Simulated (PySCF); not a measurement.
Input

```
{"job": {"kind": "nmr", "xc": "PBE0", "basis": "pcSseg-1"}, "charge": 0, "multiplicity": 1}
C      3.283145    -2.154713     0.398563
C      1.943060    -1.599841     0.455577
C      0.817184    -1.133792     0.489957
P     -0.825675    -0.507120     0.700961
C     -0.535657     1.287513     0.289249
C      0.276455     2.005059     1.355562
C     -1.602508    -1.088130    -0.882726
P     -1.838391    -2.926739    -1.049854
H      4.014587    -1.395385     0.080240
H      3.330208    -2.986094    -0.322554
H      3.600512    -2.541939     1.379794
H     -1.540406     1.735479     0.198731
H     -0.052647     1.365339    -0.698900
H      0.403249     3.069986     1.106564
H     -0.211462     1.944793     2.340859
H      1.279290     1.561035     1.452331
H     -1.033924    -0.739481    -1.761040
H     -2.603255    -0.627804    -0.941114
H     -2.335600    -3.159798     0.271263
H     -0.505524    -3.305996    -0.698632
```

Run with:

```sh
OMP_NUM_THREADS=1 python probes_run.py task.json out
```

Geometry: PBE0-D3(BJ)/def2-SVP.

Level of theory: PBE0/pcSseg-1, SCF density, gas phase, non-relativistic (PySCF 2.14.0).

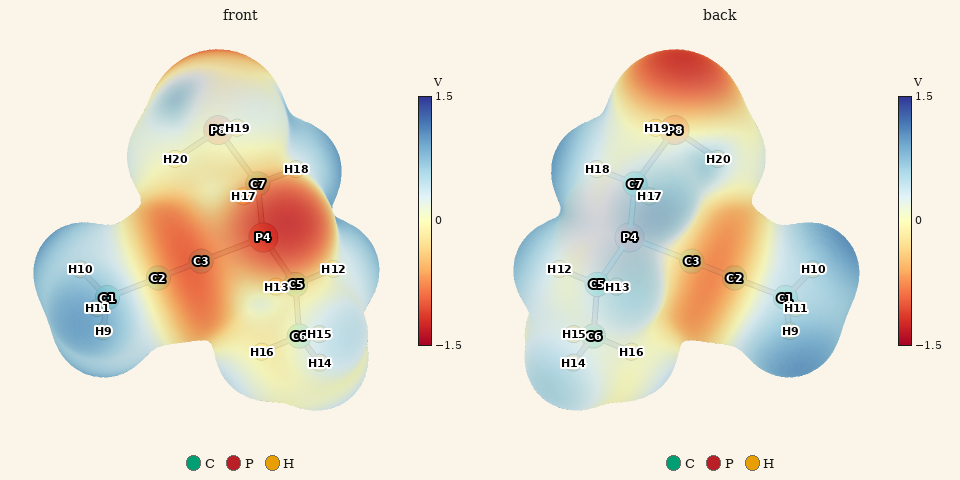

C6H12P2. The electrostatic potential painted on the density surface at 0.002 e/bohr³, seen from the front and from behind; the colour scale runs from red (negative) to blue (positive).

Question: Where is the surface potential most negative and most positive?

Answer: The most negative region (about −1.2 V) lies over P4 and P8, the most positive (about +1.0 V) over H9, H10 and H11.

The PBE0/pcSseg-1 NMR shielding run behind this (20 atoms in its input) needed 42 s (wall time) on one thread of Arm Neoverse V2, with a peak memory of 0.94 GiB. The host was shared with other jobs, which can slow a run.
